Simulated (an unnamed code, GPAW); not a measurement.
## 1T-CdI2 under bismuthene, AA: dipole along the normal against field, fitted and tested on a withheld row

System: 1T-CdI2 under bismuthene, AA, 2 I, 1 Cd and 2 Bi in the cell. Cell as run: a = 4.268, b = 4.268, c = 24.374 Å, angles 90.0, 90.0, 120.0°, 5 atoms.

Method: unnamed-code plane waves; layer without images along its normal, relaxation of atoms and in-plane cell, with D3(BJ) dispersion; induced dipole against applied field (GPAW 26.7.0 and the unnamed code). Settings shared by all rows: cutoff 400 eV. The layer's cell and atoms come from the relaxation; spin-orbit coupling and temperature are left out.

Results; the value marked ? is withheld:

| field (V/Å) | dipole along the normal (e·Å) |
| --- | --- |
| -0.2 | -0.1781 |
| -0.1 | -0.0873 |
| -0.05 | ? |
| 0 | 0.0038 |
| 0.05 | 0.0493 |
| 0.1 | 0.0950 |
| 0.2 | 0.1868 |
| 0.3 | 0.2787 |

Q: Fit the rows given and predict the dipole along the normal at field = -0.05 V/Å.

**Law.** In a weak field the induced dipole is proportional to the field, so the points should lie on a straight line whose intercept is the permanent dipole. In symbols, p = c0 + c1 F, with dipole along the normal in e·Å.

**Fit.** Least squares on 7 rows: the means are 0.05 for F and 0.0497429 for the value; the sums about the means are Sxx = 0.175 and Sxy = 0.159875. So c1 = Sxy/Sxx = 0.913571 and c0 = 0.0497429 − c1 × 0.05 = 0.0040643.

| field (V/Å) | computed | fit | computed − fit |
| --- | --- | --- | --- |
| -0.2 | -0.1781 | -0.17865 | 0.00055 |
| -0.1 | -0.0873 | -0.08729 | -0.00001 |
| 0 | 0.0038 | 0.00406 | -0.00026 |
| 0.05 | 0.0493 | 0.04974 | -0.00044 |
| 0.1 | 0.0950 | 0.09542 | -0.00042 |
| 0.2 | 0.1868 | 0.18678 | 0.00002 |
| 0.3 | 0.2787 | 0.27814 | 0.00056 |

The slope, 0.914 e Å²/V, is the response of the cell; times 14.40 eV Å it is a polarisability volume α of 13.2 Å³. Over the cell's area of 15.78 Å², 4πα/A = 10.5 Å, which in a slab model is d (1 − 1/ε).

**Prediction.** At field = -0.05 V/Å the law predicts -0.04161 e·Å. The computed value is -0.0419 e·Å, 0.00029 below the prediction. The row lies between fitted rows, so this is an interpolation. The miss is smaller than the rms residual of the fit, 0.00039.

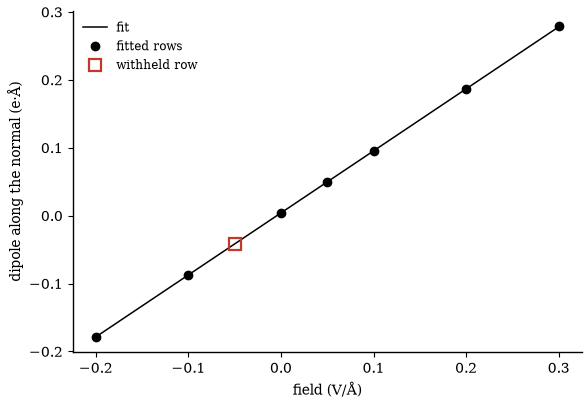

The rows, the fitted law and the withheld row.

Measured cost of this study's runs, whether or not they are used above (GPAW, whole script, PBE, CdBi2I2, 5 atoms, k-mesh 9×9, cutoff 400 eV): 8 runs, 51 s to 2.7 min each, on 1 thread of Intel Xeon Platinum 8488C (Sapphire Rapids), shared host.

[Hosts, paths, dates, database ids (printed as entryN), source tags and the programs' standing remarks are cut or masked in the printed files.]
